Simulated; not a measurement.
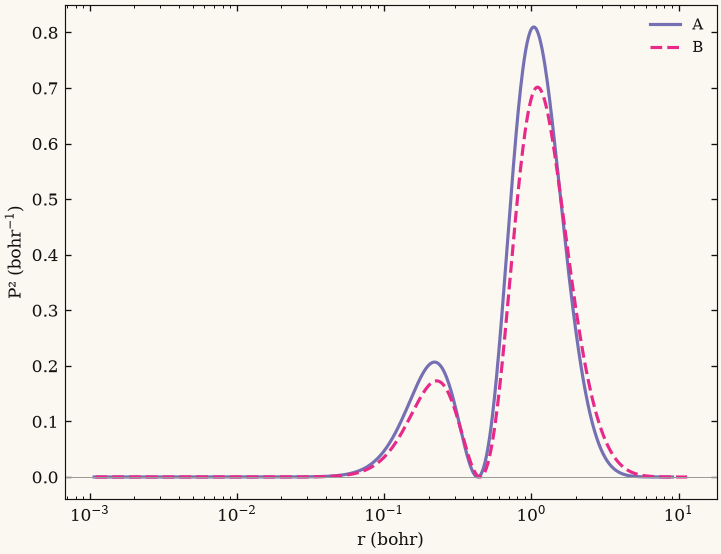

Two nuclei with the same 46 electrons, [Kr] 4d10, were computed: Ag⁺; Pd. All numbers are computed, not measured: scalar-relativistic Kohn-Sham, LDA (Slater exchange, VWN5 correlation), spin-polarised, spherical densities, finite nucleus (the in-house radial solver).

The plot shows P² of the 4d down orbital in both runs (large components where relativistic).

Q: Assign A and B.

Answer: A is Ag⁺ (⟨r⟩ = 1.39 bohr, eigenvalue −15.9 eV); B is Pd (⟨r⟩ = 1.59 bohr, eigenvalue −4.31 eV). The larger nuclear charge pulls the orbital in.

Time and hardware: of two timed runs behind this, the shorter took 3.7 s of wall time and the longer 5.4 s, on one thread (processor not recorded).
